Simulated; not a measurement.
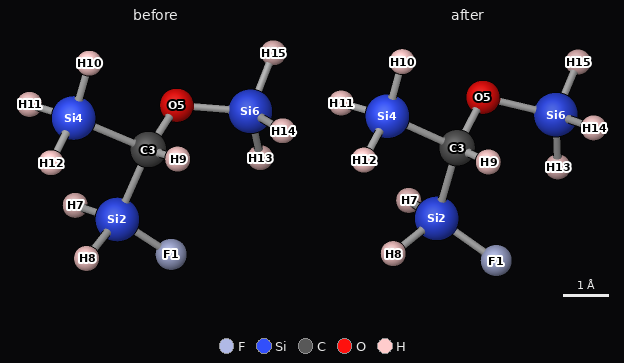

The structure of CH$_{9}$FOSi$_{3}$ before (left) and after (right) a relaxation, at one scale.

The picture is a ball-and-stick view, seen from a free direction.

The run was meant to prepare an end point of a later path (hydrogen shift) calculation, from a guessed geometry; whether the relaxed structure still is that end point isn't judged here.

Theory: UKS PBE-D4/STO-3G. Set-up: collinear spin; force threshold 0.02 eV/Å; at most 50 steps.

> What changed between the two?

The energy falls by 17.9 kcal/mol in 12 geometry steps. Largest force component: 4.7 eV/Å at the start, 0.0076 eV/Å at the end. The largest move after the best rigid fit is that of H7, 0.56 Å. By element the largest moves are H 0.56 Å, F 0.36 Å, O 0.25 Å, Si 0.20 Å, C 0.13 Å. Near-neighbour distances that change, for instance: F1–Si2 1.548 → 1.658 Å, C3–Si4 2.011 → 1.911 Å, C3–O5 1.433 → 1.493 Å, O5–Si6 1.685 → 1.740 Å. Among the angles between lasting bonds that change: Si2–C3–Si4 99.8° → 110.1°, C3–O5–Si6 119.3° → 109.8°, Si4–C3–O5 112.0° → 105.8°. Cost: 65 s on 1 thread of Intel(R) Xeon(R) Platinum 8488C (Sapphire Rapids), with other jobs on the host, peak memory 0.21 GiB.

Limits of the set-up: STO-3G is a minimal basis, so the numbers are rough.
